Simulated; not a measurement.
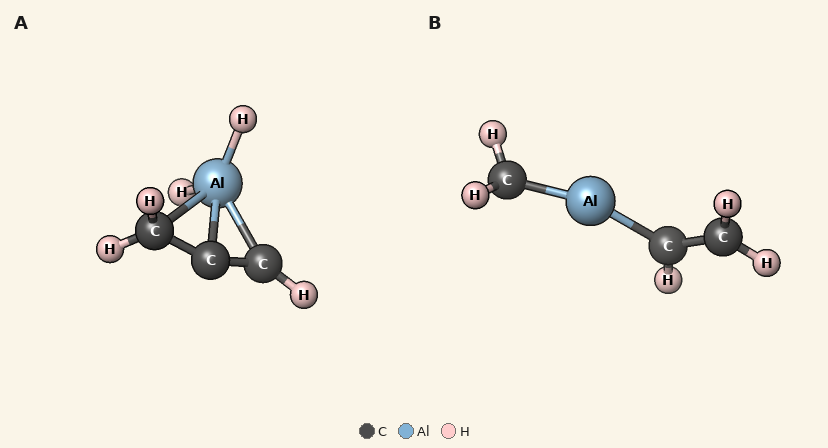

2 stationary structures of one formula. Geometries: PBE-D4/def2-SVP. Electronic energies: PBE-D4/def2-SVP, without zero-point energy. No frequency run is at hand to confirm each as a minimum. Each is one conformer, not always the lowest.

Which structure is the most stable?

A is lowest; B lies 1.016 eV above it.

Run times: of two timed runs behind this (inputs of 9 atoms), the shorter took 34 s of wall time and the longer 37 s, on 2 threads of Arm Neoverse V2. The hosts were shared with other jobs. The program was a development build.
